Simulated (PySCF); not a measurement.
**NMR shielding calculation, with input and output: C₄H₅ClOSi**

The run: NMR shielding calculation of C₄H₅ClOSi, SMILES C=C([SiH3])C(Cl)=C=O. Method and program: GIAO WP04/pcSseg-1 NMR shielding, non-relativistic, gas phase (PySCF 2.14.0).

The geometry comes from this level: PBE0-D3(BJ)/def2-SVP. Figures and captions count atoms from 1; the log counts them from 0 in places.

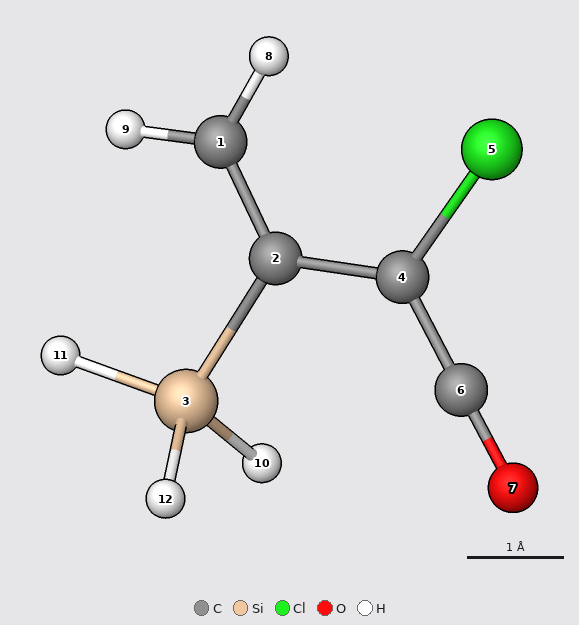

*The structure as given in the input (ball-and-stick view, seen at a tilt; atoms are numbered from 1 in the order of the input).*

Bond lengths as drawn: C–C 1.33 to 1.46 Å, C–Cl 1.75 Å, C–H 1.09 Å, C–O 1.16 Å, C–Si 1.89 Å and H–Si 1.49 to 1.50 Å.

The input
```
{"job": {"kind": "nmr", "xc": "WP04", "basis": "pcSseg-1", "pop": false}, "charge": 0, "multiplicity": 1}
C      0.496936    -1.828726     0.058945
C      0.748686    -0.506136     0.084082
Si    -0.674928     0.700162    -0.196570
C      2.086909     0.016036     0.328222
Cl     3.448434    -1.039369     0.618490
C      2.403335     1.310377     0.346430
O      2.684889     2.434176     0.366452
H      1.288445    -2.567602     0.220631
H     -0.511651    -2.205352    -0.122576
H     -0.834333     1.598163     0.988070
H     -1.919142    -0.089800    -0.415379
H     -0.397120     1.563968    -1.385034
```

The first line tells a small driver script what to run in PySCF; the rest is the geometry in Å.

Run as:
```bash
OMP_NUM_THREADS=1 python <driver script> task.json out
```

The program's output
```
coarse grid: 11784 points
cycle   1  E = -992.6290376346  dE =  8.933e-01  |g| = 1.007e+00  |ddm| = 3.556e+00
cycle   2  E = -991.6735828917  dE =  9.555e-01  |g| = 2.402e+00  |ddm| = 2.292e+00
cycle   3  E = -992.7723235475  dE = -1.099e+00  |g| = 4.226e-01  |ddm| = 1.848e+00
cycle   4  E = -992.8069924255  dE = -3.467e-02  |g| = 2.146e-01  |ddm| = 5.695e-01
cycle   5  E = -992.8187424184  dE = -1.175e-02  |g| = 5.108e-02  |ddm| = 2.395e-01
cycle   6  E = -992.8193131026  dE = -5.707e-04  |g| = 2.262e-02  |ddm| = 7.008e-02
cycle   7  E = -992.8194381237  dE = -1.250e-04  |g| = 7.058e-03  |ddm| = 2.281e-02
cycle   8  E = -992.8194493818  dE = -1.126e-05  |g| = 2.034e-03  |ddm| = 6.163e-03
cycle   9  E = -992.8194503469  dE = -9.651e-07  |g| = 4.862e-04  |ddm| = 2.284e-03
final grid: 106576 points
cycle  10  E = -992.8891402125  dE = -1.873e-05  |g| = 8.753e-03  |ddm| = 3.252e-02
cycle  11  E = -992.8890526211  dE =  8.759e-05  |g| = 2.263e-02  |ddm| = 2.100e-02
cycle  12  E = -992.8891548125  dE = -1.022e-04  |g| = 1.851e-03  |ddm| = 1.590e-02
cycle  13  E = -992.8891556037  dE = -7.912e-07  |g| = 3.903e-04  |ddm| = 1.973e-03
cycle  14  E = -992.8891556382  dE = -3.453e-08  |g| = 8.787e-05  |ddm| = 5.608e-04
cycle  15  E = -992.8891556391  dE = -9.131e-10  |g| = 6.145e-05  |ddm| = 1.230e-04
cycle  16  E = -992.8891556402  dE = -1.048e-09  |g| = 1.224e-05  |ddm| = 6.625e-05
cycle  17  E = -992.8891556402  dE = -3.683e-11  |g| = 2.938e-06  |ddm| = 1.528e-05
```

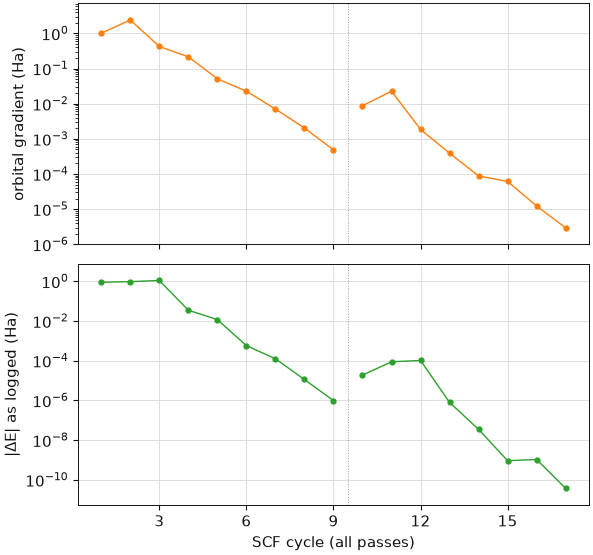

*Convergence of the self-consistent field: orbital gradient and size of the energy change against the SCF cycle. The dotted line marks the change from a coarse to the final integration grid.*

The first 9 cycles use a coarse grid, the final grid takes over at cycle 10, and the field converges after 17 cycles in all.

```
converged SCF energy = -992.8891556402

GIAO shielding tensors (ppm)
atom      isotropic    diamagn.    paramagn.     s11        s22        s33       span
  0 C       43.338     252.529    -209.192    -61.738     42.542    149.209    210.947
  1 C       40.951     260.499    -219.548    -72.034     30.535    164.353    236.387
  2 Si     396.993     883.880    -486.886    353.737    399.841    437.401     83.664
  3 C       94.590     252.792    -158.203     62.478    110.578    110.712     48.234
  4 Cl     836.837    1146.782    -309.945    698.381    877.914    934.216    235.835
  5 C      -59.857     264.048    -323.904    -99.800    -58.374    -21.395     78.405
  6 O     -135.232     402.522    -537.754   -315.207   -217.958    127.471    442.678
  7 H       25.818      29.158      -3.340     22.589     23.327     31.539      8.950
  8 H       26.224      31.590      -5.366     23.918     24.498     30.256      6.338
  9 H       27.992      31.264      -3.272     24.761     26.783     32.431      7.671
 10 H       28.001      31.271      -3.271     24.702     26.816     32.484      7.783
 11 H       27.993      31.169      -3.176     24.753     26.795     32.431      7.678
```

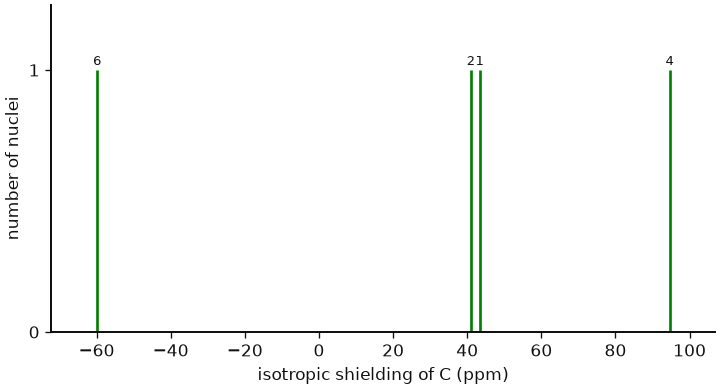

*Isotropic shieldings of the carbon nuclei in this fixed geometry, labelled by atom number; shielding grows to the right, so chemical shift grows to the left.*

The least shielded is C6 (−59.9 ppm), the most shielded C4 (94.6 ppm).

Summary

| quantity | value |
| --- | --- |
| outcome | converged |
| total energy | −992.889156 hartree |
| HOMO | −7.82 eV |
| LUMO | −4.57 eV |
| dipole moment | 1.45 D |
| isotropic shielding, C | −59.9 to 94.6 ppm |
| isotropic shielding, Si | 397.0 ppm |
| isotropic shielding, Cl | 836.8 ppm |
| isotropic shielding, O | −135.2 ppm |
| isotropic shielding, H | 25.8 to 28.0 ppm |
| hardware | 1 CPU thread, shared host |
| wall time | 17 s |
| peak memory | 0.86 GiB |

Hardware used: one thread of Arm Neoverse V1. The machine was shared with other jobs.
